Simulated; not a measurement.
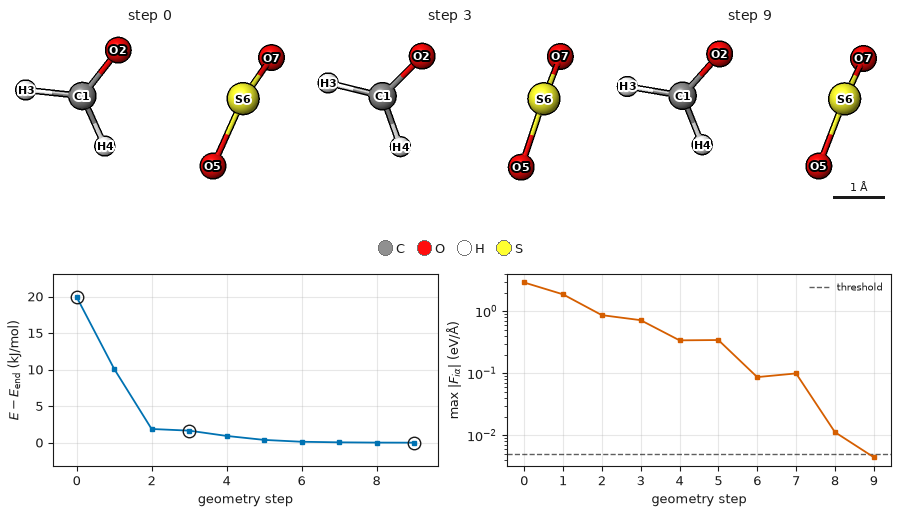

Frames of a relaxation of CH₂O₃S, marked on the history of the run. A ball-and-stick model, seen face on.

Computed with an electronic-structure code, RKS PBE0-D4/def2-TZVP. Settings: force threshold 0.005 eV/Å; at most 200 steps.

Q: Describe the path.

A: O7 moves most after the best rigid fit: 0.16 Å. By element the largest moves are O 0.16 Å, H 0.08 Å, S 0.03 Å, C 0.02 Å. Near-neighbour distances that change, for instance: O5–S6 1.495 → 1.439 Å, S6–O7 1.485 → 1.433 Å, C1–H4 1.128 → 1.106 Å, C1–H3 1.125 → 1.104 Å. After 9 geometry steps the energy has fallen by 19.9 kJ/mol. The largest force component goes from 2.9 to 0.0045 eV/Å. The run took 22 s on 4 threads of Arm Neoverse V1, on a shared host. From step 0 to 3: O7 moves most (0.22 Å), energy −18.3 kJ/mol. From step 3 to 9: H3 moves most (0.08 Å), energy −1.65 kJ/mol.
